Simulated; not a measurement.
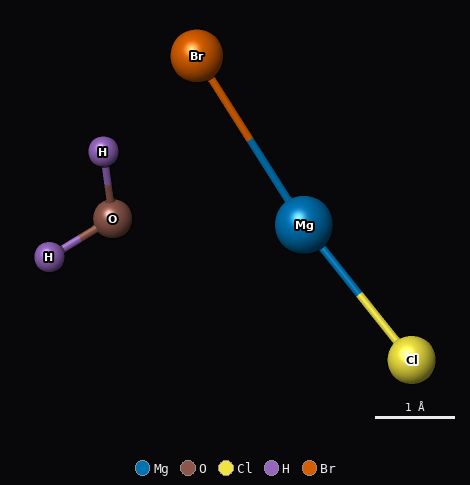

**Figure 1.** The structure as given in the input (ball-and-stick view, seen at a tilt). Sticks mark near contacts.

## MgH2BrClO: geometry relaxation

The run: geometry relaxation of MgH2BrClO. Method and program: RKS PBE0-D4/def2-SVP.

It belongs to a series of runs on one base structure; here: end point B relaxed.

Output
```
The last accepted step is kept in [file] (removed where the run ends without a failure and the disk answers)
Engine: dft, x86_64-unknown-linux-gnu
Functional definition: PBE0
  parameter a = 0.25
  parameter kappa = 0.804
  parameter beta = 0.06672455060314922
  exchange = (1 - a)*pbe_x(kappa = kappa, mu = beta*pi^2/3) + a*exact_x
  correlation = pbe_c(beta = beta)
896 factors; integrals over basis functions are off by at most 4.6e-4 eV
mean field evaluation 1: about -90059.6647 eV, gradient 4.7e1 eV
mean field evaluation 2: about -90054.8135 eV, gradient 6.9e1 eV
mean field evaluation 4: about -90064.0223 eV, gradient 2.5e0 eV
mean field evaluation 8: about -90064.0787 eV, gradient 1.2e-1 eV
mean field evaluation 16: about -90064.0788 eV, gradient 5.0e-5 eV
mean field -90064.07876217 eV, -3309.7938468846 hartree, gradient 5.0e-5 eV, S^2 0.000000; 0 other end points of the search recorded, 0 dependent functions left out
the calculation of the forces begins
reference -90064.07879536 eV, -3309.7938481042 hartree; 37, 37 occupied and 55, 55 virtual orbitals, 896 factors
relax step   1: F+E_penalty+E_count = -90064.16105345 eV  Δ(F+E_penalty+E_count) = +0.000e0 eV  max|allowed force component| = 1.308e0 eV/Å  Δτ_max = 0.0000 Å  (26 SCF iters, accepted)
these checks for a lower state are left out or cut short: starts, cluster_reference, orbital_swaps, neighbouring_geometries, increment
896 factors; integrals over basis functions are off by at most 6.8e-4 eV
mean field -90064.35869644 eV, -3309.8041342791 hartree, gradient 1.8e-5 eV, S^2 0.000000; 0 other end points of the search recorded, 0 dependent functions left out
[... from here on the field's lines of each further geometry are left out, up to the last ...]
relax step   2: F+E_penalty+E_count = -90064.44716869 eV  Δ(F+E_penalty+E_count) = -2.861e-1 eV  max|allowed force component| = 9.511e-1 eV/Å  Δτ_max = 0.1954 Å  (28 SCF iters, accepted)
relax step   3: F+E_penalty+E_count = -90064.68686051 eV  Δ(F+E_penalty+E_count) = -2.397e-1 eV  max|allowed force component| = 8.811e-1 eV/Å  Δτ_max = 0.1948 Å  (29 SCF iters, accepted)
relax step   4: F+E_penalty+E_count = -90064.97029455 eV  Δ(F+E_penalty+E_count) = -2.834e-1 eV  max|allowed force component| = 6.212e-1 eV/Å  Δτ_max = 0.1946 Å  (29 SCF iters, accepted)
relax step   5: F+E_penalty+E_count = -90065.11408421 eV  Δ(F+E_penalty+E_count) = -1.438e-1 eV  max|allowed force component| = 1.210e0 eV/Å  Δτ_max = 0.1948 Å  (29 SCF iters, accepted)
relax step   6: F+E_penalty+E_count = -90065.14597871 eV  Δ(F+E_penalty+E_count) = -3.189e-2 eV  max|allowed force component| = 1.203e0 eV/Å  Δτ_max = 0.1963 Å  (28 SCF iters, accepted)
relax step   7: F+E_penalty+E_count = -90065.18525019 eV  Δ(F+E_penalty+E_count) = -3.927e-2 eV  max|allowed force component| = 4.062e-1 eV/Å  Δτ_max = 0.0556 Å  (29 SCF iters, accepted)
relax step   8: F+E_penalty+E_count = -90065.20142330 eV  Δ(F+E_penalty+E_count) = -1.617e-2 eV  max|allowed force component| = 4.833e-1 eV/Å  Δτ_max = 0.1110 Å  (29 SCF iters, accepted)
relax step   9: F+E_penalty+E_count = -90065.21352866 eV  Δ(F+E_penalty+E_count) = -1.211e-2 eV  max|allowed force component| = 4.641e-1 eV/Å  Δτ_max = 0.1220 Å  (28 SCF iters, accepted)
relax step  10: F+E_penalty+E_count = -90065.22030914 eV  Δ(F+E_penalty+E_count) = -6.780e-3 eV  max|allowed force component| = 3.540e-1 eV/Å  Δτ_max = 0.0708 Å  (28 SCF iters, accepted)
relax step  11: F+E_penalty+E_count = -90065.22554327 eV  Δ(F+E_penalty+E_count) = -5.234e-3 eV  max|allowed force component| = 7.228e-2 eV/Å  Δτ_max = 0.0310 Å  (29 SCF iters, accepted)
relax step  12: F+E_penalty+E_count = -90065.23041017 eV  Δ(F+E_penalty+E_count) = -4.867e-3 eV  max|allowed force component| = 3.728e-2 eV/Å  Δτ_max = 0.0477 Å  (29 SCF iters, accepted)
relax step  13: F+E_penalty+E_count = -90065.23264555 eV  Δ(F+E_penalty+E_count) = -2.235e-3 eV  max|allowed force component| = 4.844e-1 eV/Å  Δτ_max = 0.1084 Å  (28 SCF iters, accepted)
relax step  14: F+E_penalty+E_count = -90065.23550248 eV  Δ(F+E_penalty+E_count) = -2.857e-3 eV  max|allowed force component| = 1.630e-1 eV/Å  Δτ_max = 0.0197 Å  (29 SCF iters, accepted)
relax step  15: F+E_penalty+E_count = -90065.23637232 eV  Δ(F+E_penalty+E_count) = -8.698e-4 eV  max|allowed force component| = 1.868e-2 eV/Å  Δτ_max = 0.0208 Å  (29 SCF iters, accepted)
relax step  16: F+E_penalty+E_count = -90065.23695068 eV  Δ(F+E_penalty+E_count) = -5.784e-4 eV  max|allowed force component| = 3.981e-2 eV/Å  Δτ_max = 0.0330 Å  (29 SCF iters, accepted)
relax step  17: F+E_penalty+E_count = -90065.23728619 eV  Δ(F+E_penalty+E_count) = -3.355e-4 eV  max|allowed force component| = 1.325e-2 eV/Å  Δτ_max = 0.0264 Å  (29 SCF iters, accepted)
relax step  18: F+E_penalty+E_count = -90065.23743777 eV  Δ(F+E_penalty+E_count) = -1.516e-4 eV  max|allowed force component| = 4.900e-2 eV/Å  Δτ_max = 0.0347 Å  (29 SCF iters, accepted)
the calculation of the forces begins
reference -90065.13957095 eV, -3309.8328308883 hartree; 37, 37 occupied and 55, 55 virtual orbitals, 896 factors
relax step  19: F+E_penalty+E_count = -90065.23748717 eV  Δ(F+E_penalty+E_count) = -4.940e-5 eV  max|allowed force component| = 1.314e-2 eV/Å  Δτ_max = 0.0066 Å  (22 SCF iters, accepted)
```

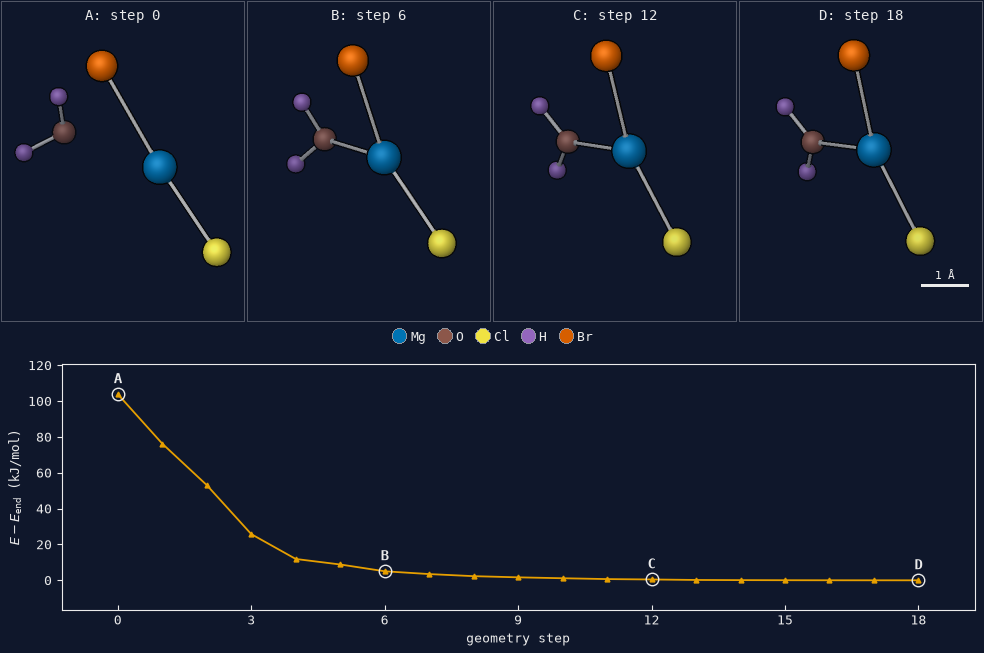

**Figure 2.** Frames of the relaxation (ball-and-stick view, seen at a tilt) above the curves, on which the letters mark them (the first geometry is step 0 here and step 1 in the log).

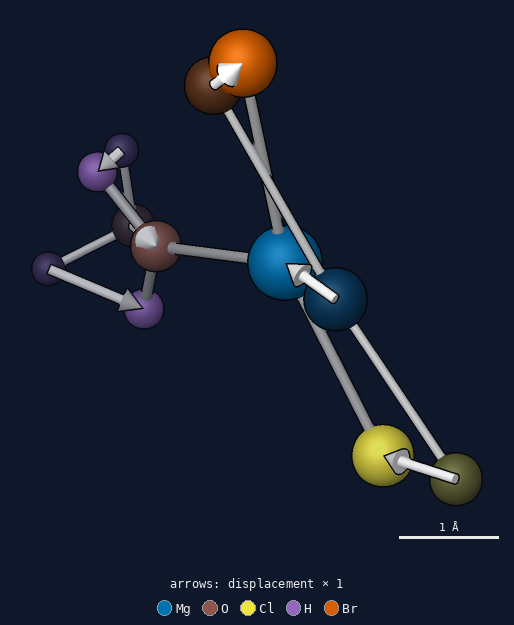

**Figure 3.** Start (faint) and end (solid) with the displacements as white arrows, at true length (ball-and-stick view, seen at a tilt). The two geometries are laid on each other by the best rigid fit. The largest move after the best rigid fit is that of H6, 1.05 Å. By element the largest moves are H 1.05 Å, Cl 0.97 Å, O 0.76 Å, Mg 0.70 Å, Br 0.46 Å. Among the contacts that change: Mg1–O2 3.355 → 2.034 Å, Mg1–Br5 2.564 → 2.378 Å, Mg1–Cl3 2.193 → 2.222 Å. New bonds form: Mg1–O2 (3.36 → 2.03 Å). Among the angles that change: Cl3–Mg1–Br5 169.0° → 156.1°, H4–O2–H6 103.8° → 109.6°. After 18 geometry steps the energy has fallen by 103.9 kJ/mol. The largest force component goes from 1.3 to 0.013 eV/Å. (Atoms are counted from 1 in the order of the input.)

```
896 factors; integrals over basis functions are off by at most 2.4e-4 eV
mean field -90065.13953786 eV, -3309.8328296720 hartree, gradient 1.9e-5 eV, S^2 0.000000; 1 other end points of the search recorded, 0 dependent functions left out
the calculation of the forces begins
reference -90065.13957095 eV, -3309.8328308883 hartree; 37, 37 occupied and 55, 55 virtual orbitals, 896 factors
Total energy: -90065.23752026 eV, -3309.8364304590 hartree
Atom 0 at    -0.977525     0.338785    -0.140696 Å, force    -0.007613     0.001481    -0.004618 eV/Å
Atom 1 at     0.924861    -0.346436     0.077250 Å, force     0.009058    -0.010280    -0.008556 eV/Å
Atom 2 at    -1.578459    -0.487099    -2.114160 Å, force     0.002165     0.001539     0.005083 eV/Å
Atom 3 at     1.480265    -0.165849     0.845834 Å, force     0.001705    -0.002372    -0.003366 eV/Å
Atom 4 at    -1.256682     1.560788     1.880667 Å, force     0.001091    -0.001409    -0.001682 eV/Å
Atom 5 at     1.407641    -0.900090    -0.548897 Å, force    -0.006406     0.011041     0.013140 eV/Å
Dipole moment:     1.139485    -0.422341     0.114693 e Å
```

Trajectory as extended XYZ (Å, eV, eV/Å), 19 frames, from step=1 to step=19
```
6
Properties=species:S:1:pos:R:3:forces:R:3 step=1 energy=-90064.16105
Mg   -1.5549    0.3715   -0.5452    0.7643   0.4447   1.3079
O     1.4498   -0.8465    0.3186   -0.4145   0.1626  -0.1073
Cl   -2.4819   -0.3430   -2.3995    0.0154   0.0063   0.0046
H     1.2360   -0.2760    1.0716   -0.0090   0.0046   0.0021
Br   -0.8567    1.5078    1.6441   -0.3554  -0.6288  -1.2020
H     2.2078   -0.4138   -0.0897   -0.0007   0.0105  -0.0052
6
Properties=species:S:1:pos:R:3:forces:R:3 step=2 energy=-90064.44717
Mg   -1.4291    0.3474   -0.4663    0.5130  -0.2234   0.0449
O     1.3004   -0.7546    0.2326    0.4857   0.9511   0.4377
Cl   -2.4046   -0.3334   -2.3221    0.0562   0.0165   0.0718
H     1.2205   -0.2712    1.0885   -0.1623  -0.4395  -0.6998
Br   -0.8618    1.4472    1.5503   -0.0636   0.0696   0.0848
H     2.1747   -0.4353   -0.0830   -0.8290  -0.3743   0.0605
6
Properties=species:S:1:pos:R:3:forces:R:3 step=3 energy=-90064.68686
Mg   -1.2488    0.2865   -0.4247    0.6798  -0.3139  -0.0269
O     1.1591   -0.6654    0.1631    0.5321   0.7408   0.4625
Cl   -2.2880   -0.3547   -2.2660    0.0845   0.0065   0.0763
H     1.1639   -0.2634    1.0618   -0.3536  -0.2736  -0.5693
Br   -0.8632    1.4617    1.5900   -0.0616   0.1231   0.2071
H     2.0771   -0.4647   -0.1243   -0.8811  -0.2830  -0.1497
6
Properties=species:S:1:pos:R:3:forces:R:3 step=4 energy=-90064.97030
Mg   -1.0652    0.2374   -0.3831    0.6212  -0.3586  -0.0839
O     1.0454   -0.6203    0.1348   -0.5461   0.1578  -0.1418
Cl   -2.1570   -0.3740   -2.2096    0.1102   0.0049   0.0634
H     1.1041   -0.2311    1.0150   -0.3414   0.1681   0.5143
Br   -0.8645    1.4669    1.6323   -0.0395   0.1440   0.2475
H     1.9373   -0.4788   -0.1893    0.1956  -0.1162  -0.5995
6
Properties=species:S:1:pos:R:3:forces:R:3 step=5 energy=-90065.11408
Mg   -0.8839    0.1699   -0.3599   -0.4820   0.1623  -0.1536
O     0.9336   -0.5540    0.1094    1.2096   0.0630   0.2423
Cl   -2.0638   -0.3816   -2.1649    0.1952   0.0083   0.1089
H     1.0566   -0.2088    1.0186   -0.2883  -0.0002  -0.0961
Br   -0.8750    1.4777    1.6670   -0.0106  -0.0228   0.0404
H     1.8326   -0.5030   -0.2701   -0.6239  -0.2107  -0.1419
6
Properties=species:S:1:pos:R:3:forces:R:3 step=6 energy=-90065.14598
Mg   -0.9171    0.2052   -0.3380   -0.1254  -0.0461   0.0765
O     0.9320   -0.5636    0.1468    1.2032   0.7184   0.4888
Cl   -1.9949   -0.3768   -2.1839    0.1162   0.0014   0.0093
H     1.1399   -0.0371    0.9728   -0.3494  -0.6463  -0.8623
Br   -0.9462    1.4382    1.7343    0.0567  -0.0086  -0.0458
H     1.7865   -0.6658   -0.3321   -0.9011  -0.0188   0.3335
6
Properties=species:S:1:pos:R:3:forces:R:3 step=7 energy=-90065.18525
Mg   -0.9355    0.2049   -0.3178   -0.0871  -0.0242   0.0976
O     0.9223   -0.5369    0.1523    0.4062   0.2742   0.0696
Cl   -1.9472   -0.3872   -2.1943    0.0808  -0.0079  -0.0105
H     1.1595   -0.0199    0.9510   -0.1409  -0.2062  -0.1753
Br   -0.9390    1.4328    1.7539    0.0069   0.0222  -0.0224
H     1.7400   -0.6935   -0.3451   -0.2659  -0.0581   0.0409
6
Properties=species:S:1:pos:R:3:forces:R:3 step=8 energy=-90065.20142
Mg   -0.9739    0.2218   -0.2585    0.0322   0.0402   0.0226
O     0.9147   -0.4922    0.1096   -0.1393   0.2191   0.4833
Cl   -1.8469   -0.4304   -2.1870    0.0303   0.0021   0.0187
H     1.1779   -0.1254    0.9801    0.0110  -0.1435  -0.4650
Br   -0.9666    1.5051    1.7780   -0.0123  -0.0756  -0.0485
H     1.6948   -0.6787   -0.4222    0.0782  -0.0424  -0.0111
6
Properties=species:S:1:pos:R:3:forces:R:3 step=9 energy=-90065.21353
Mg   -0.9867    0.2303   -0.2277   -0.0172   0.0385  -0.0069
O     0.8968   -0.4617    0.1129    0.4097   0.0911   0.1603
Cl   -1.7724   -0.4304   -2.1926    0.0089   0.0016   0.0293
H     1.2385   -0.0482    0.9335   -0.0485  -0.2511  -0.4641
Br   -1.0048    1.4888    1.8189   -0.0173  -0.0439  -0.0460
H     1.6287   -0.7787   -0.4450   -0.3356   0.1639   0.3273
6
Properties=species:S:1:pos:R:3:forces:R:3 step=10 energy=-90065.22031
Mg   -1.0094    0.2405   -0.2015    0.0388   0.0291  -0.0662
O     0.8918   -0.4191    0.1054    0.2302  -0.2310  -0.3540
Cl   -1.7153   -0.4432   -2.1948    0.0004   0.0126   0.0836
H     1.2832   -0.0488    0.9090    0.1235  -0.0159   0.0076
Br   -1.0250    1.4926    1.8421   -0.0549  -0.0218  -0.0180
H     1.5748   -0.8220   -0.4602   -0.3381   0.2271   0.3470
6
Properties=species:S:1:pos:R:3:forces:R:3 step=11 energy=-90065.22554
Mg   -1.0097    0.2446   -0.1980    0.0509   0.0154  -0.0525
O     0.8917   -0.4271    0.1092    0.0490  -0.0026  -0.0145
Cl   -1.7093   -0.4380   -2.1929    0.0008   0.0078   0.0723
H     1.3095   -0.0418    0.8941    0.0164  -0.0432  -0.0398
Br   -1.0440    1.4943    1.8437   -0.0465  -0.0123  -0.0139
H     1.5620   -0.8318   -0.4561   -0.0706   0.0349   0.0485
6
Properties=species:S:1:pos:R:3:forces:R:3 step=12 energy=-90065.23041
Mg   -0.9980    0.2660   -0.1967    0.0326   0.0041  -0.0164
O     0.9004   -0.4169    0.1074    0.0259   0.0074  -0.0210
Cl   -1.7068   -0.4422   -2.1771    0.0101   0.0011   0.0368
H     1.3490   -0.0663    0.8894   -0.0039  -0.0052   0.0151
Br   -1.0908    1.5036    1.8447   -0.0274  -0.0006  -0.0019
H     1.5463   -0.8441   -0.4678   -0.0373  -0.0067  -0.0126
6
Properties=species:S:1:pos:R:3:forces:R:3 step=13 energy=-90065.23265
Mg   -0.9864    0.3137   -0.1707    0.0113  -0.0112  -0.0046
O     0.9131   -0.3790    0.0856    0.4844  -0.0741   0.1249
Cl   -1.6516   -0.4619   -2.1424    0.0094   0.0056   0.0176
H     1.4292   -0.1186    0.8695   -0.2424  -0.0873  -0.2903
Br   -1.1922    1.5351    1.8666    0.0033  -0.0104  -0.0182
H     1.4879   -0.8893   -0.5087   -0.2659   0.1775   0.1706
6
Properties=species:S:1:pos:R:3:forces:R:3 step=14 energy=-90065.23550
Mg   -0.9837    0.3077   -0.1733    0.0082   0.0135  -0.0002
O     0.9220   -0.3628    0.0789    0.1630   0.0135   0.1421
Cl   -1.6575   -0.4597   -2.1430    0.0051  -0.0099  -0.0002
H     1.4223   -0.1184    0.8731   -0.1138  -0.0391  -0.1475
Br   -1.1868    1.5283    1.8631   -0.0013  -0.0055   0.0004
H     1.4838   -0.8950   -0.4987   -0.0612   0.0276   0.0054
6
Properties=species:S:1:pos:R:3:forces:R:3 step=15 energy=-90065.23637
Mg   -0.9808    0.3192   -0.1733    0.0142  -0.0111  -0.0050
O     0.9241   -0.3580    0.0813   -0.0179   0.0007  -0.0187
Cl   -1.6484   -0.4720   -2.1369    0.0122   0.0013   0.0065
H     1.4247   -0.1373    0.8775    0.0069  -0.0009  -0.0080
Br   -1.1924    1.5323    1.8641   -0.0064   0.0076   0.0126
H     1.4729   -0.8841   -0.5127   -0.0091   0.0024   0.0125
6
Properties=species:S:1:pos:R:3:forces:R:3 step=16 energy=-90065.23695
Mg   -0.9798    0.3296   -0.1646    0.0125  -0.0100   0.0087
O     0.9242   -0.3521    0.0771   -0.0398   0.0063  -0.0293
Cl   -1.6216   -0.4759   -2.1310    0.0019  -0.0001  -0.0028
H     1.4436   -0.1328    0.8605    0.0272  -0.0064   0.0196
Br   -1.2130    1.5351    1.8753   -0.0015   0.0036  -0.0034
H     1.4468   -0.9037   -0.5172   -0.0003   0.0065   0.0071
6
Properties=species:S:1:pos:R:3:forces:R:3 step=17 energy=-90065.23729
Mg   -0.9769    0.3305   -0.1539   -0.0132   0.0001  -0.0094
O     0.9259   -0.3498    0.0785    0.0116  -0.0048  -0.0003
Cl   -1.6094   -0.4783   -2.1242    0.0116   0.0020   0.0129
H     1.4625   -0.1507    0.8563   -0.0064   0.0001  -0.0034
Br   -1.2348    1.5480    1.8742    0.0012   0.0011   0.0023
H     1.4328   -0.8997   -0.5310   -0.0047   0.0015  -0.0020
6
Properties=species:S:1:pos:R:3:forces:R:3 step=18 energy=-90065.23744
Mg   -0.9800    0.3376   -0.1413   -0.0047   0.0028  -0.0073
O     0.9227   -0.3453    0.0764    0.0490  -0.0206   0.0082
Cl   -1.5774   -0.4888   -2.1158   -0.0013   0.0032   0.0073
H     1.4755   -0.1662    0.8480   -0.0189  -0.0034  -0.0258
Br   -1.2502    1.5603    1.8813   -0.0026  -0.0026  -0.0030
H     1.4095   -0.8974   -0.5486   -0.0215   0.0206   0.0206
6
Properties=species:S:1:pos:R:3:forces:R:3 step=19 energy=-90065.23749
Mg   -0.9775    0.3388   -0.1407   -0.0076   0.0015  -0.0046
O     0.9249   -0.3464    0.0772    0.0091  -0.0103  -0.0086
Cl   -1.5785   -0.4871   -2.1142    0.0022   0.0015   0.0051
H     1.4803   -0.1658    0.8458    0.0017  -0.0024  -0.0034
Br   -1.2567    1.5608    1.8807    0.0011  -0.0014  -0.0017
H     1.4076   -0.9001   -0.5489   -0.0064   0.0110   0.0131
```

This output came from the following input.

The input
```yaml
crystal:
  periodic: [false, false, false]
  atoms:
    - { symbol: Mg, position_ang: [-1.554899, 0.37153, -0.545206] }
    - { symbol: O, position_ang: [1.449814, -0.84649, 0.318613] }
    - { symbol: Cl, position_ang: [-2.481878, -0.342993, -2.399464] }
    - { symbol: H, position_ang: [1.236024, -0.275966, 1.071593] }
    - { symbol: Br, position_ang: [-0.856734, 1.507794, 1.644141] }
    - { symbol: H, position_ang: [2.207773, -0.413775, -0.089678] }
basis:
  gaussian: { orbitals: def2-SVP }
hamiltonian:
  xc: pbe0
  dispersion: d4
relax:
  f_tol: 0.03
  max_steps: 50
```

Run as:
```bash
dft run input.yaml --threads 2 --pin off --max-ram 3072MiB --backend cpu --events-out ev --progress --plain --runs-dir out
```

Results in brief

```json
{"quantity": "outcome", "value": "converged"}
{"quantity": "total energy", "value": "−90065.2375 eV"}
{"quantity": "mean-field energy", "value": "−90065.1396 eV"}
{"quantity": "largest force (length of the vector) at the end", "value": "0.018 eV/Å"}
{"quantity": "hardware", "value": "2 threads of AMD EPYC (Zen 3), 24 GiB of memory available, shared host"}
{"quantity": "wall time", "value": "38 s (CPU time 72 s)"}
{"quantity": "peak memory", "value": "0.21 GiB"}
```
